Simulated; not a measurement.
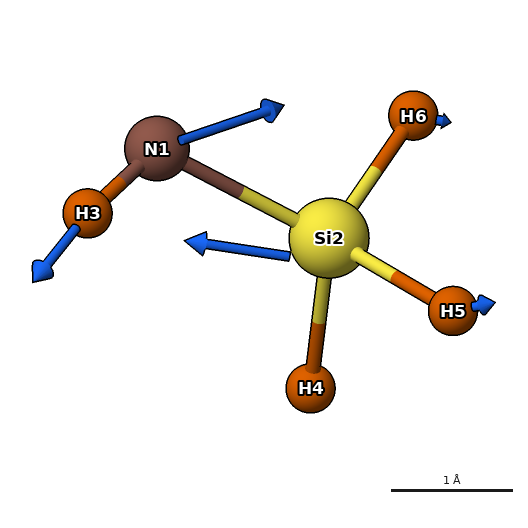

Arrows show the forces on the atoms, 0.5 Å of arrow for 1 eV/Å; forces under a tenth of the largest aren't drawn. State: charge −1, singlet. Level of theory: revPBE-D4/def2-TZVPPD.

> On which atom is the force largest, and how large is it?

On N1: 2.20 eV/Å.

List the force components in the frame of the picture (x right, y up, z towards the viewer), in eV/Å.

```csv
atom,Fx,Fy,Fz
N1,1.74,0.59,−1.20
Si2,−1.77,0.27,0.29
H3,−0.74,−0.92,0.88
H4,0.11,0.03,−0.15
H5,0.39,0.08,0.19
H6,0.27,−0.05,−0.02
```

The revPBE-D4/def2-TZVPPD run behind this (6 atoms in its input) took 0.85 s of wall time on 4 threads (processor not recorded). The program was a development build.
